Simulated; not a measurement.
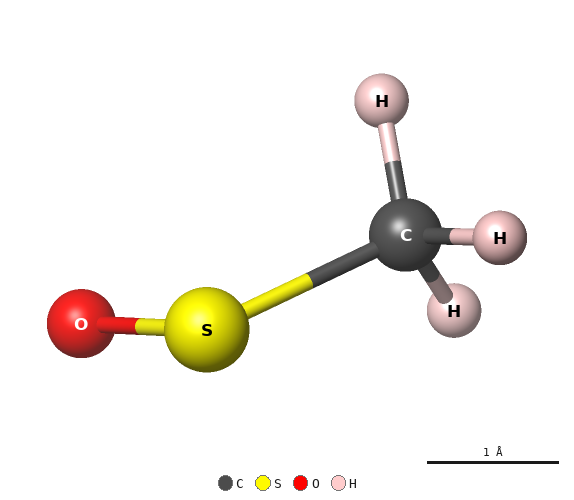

Starting geometry of the run.

The calculation was set up as follows.

```yaml
crystal:
  periodic: [false, false, false]
  atoms:
    - {symbol: C, position_ang: [-0.239338, 0.432982, -0.206616]}
    - {symbol: S, position_ang: [-0.179786, -1.119777, 0.689660]}
    - {symbol: O, position_ang: [1.231978, -1.595623, 0.616948]}
    - {symbol: H, position_ang: [-1.266016, 0.803264, -0.167790]}
    - {symbol: H, position_ang: [0.435502, 1.149619, 0.264149]}
    - {symbol: H, position_ang: [0.059660, 0.265534, -1.242551]}
basis:
  gaussian: {orbitals: def2-SVP}
magnetization: {spin_polarized: true, initial_magnetization: 1}
hamiltonian: {xc: {name: PBE}, dispersion: d3bj}
md: {timestep: 1 fs, n_steps: 30, ensemble: nvt_langevin, temperature: 300, initial_velocities: maxwell_boltzmann, friction: 0.01, seed: 547}
```

Command:

```sh
dft run in.yaml --threads 2 --pin off --events-out ev --progress --plain --max-ram 32768MiB --backend cpu
```

Output (its end):

```
mean field -13952.70960617 eV, -512.7526205403 hartree, gradient 8.9e-6 eV, S^2 0.751909; 1 other end points of the search recorded, 0 dependent functions left out
the calculation of the forces begins
reference -13952.70962855 eV, -512.7526213628 hartree; 17, 16 occupied and 44, 45 virtual orbitals, 680 factors
md step    30: t =    30.00 fs  T =   118.0 K  F+E_penalty+E_count = -13952.80017806 eV  E_kin = 0.091529 eV  (29 SCF iters, 3 dispersion substeps)
Total energy: -13952.80020044 eV, -512.7559498186 hartree
Atom 0 at    -0.270160     0.571497    -0.157818 Å, force    -0.751715     0.255227    -0.245347 eV/Å
Atom 1 at    -0.192228    -1.124665     0.645510 Å, force    -1.119443     0.756434    -0.319108 eV/Å
Atom 2 at     1.205794    -1.678526     0.551099 Å, force     1.247415    -0.374997    -0.074029 eV/Å
Atom 3 at    -1.370691     0.646810    -0.475705 Å, force     1.027460     0.054592     0.261865 eV/Å
Atom 4 at    -0.093588     1.336851     0.660852 Å, force     0.095061    -0.377552    -0.763736 eV/Å
Atom 5 at     0.392559     0.714550    -1.084720 Å, force    -0.498778    -0.313704     1.140356 eV/Å
Dipole moment:    -0.385531     0.416546    -0.099495 e Å
```

The calculation finished and met its thresholds.

Run time: the run behind this (6 atoms in its input) took 34 s on 2 threads (processor not recorded). The program was a development build.
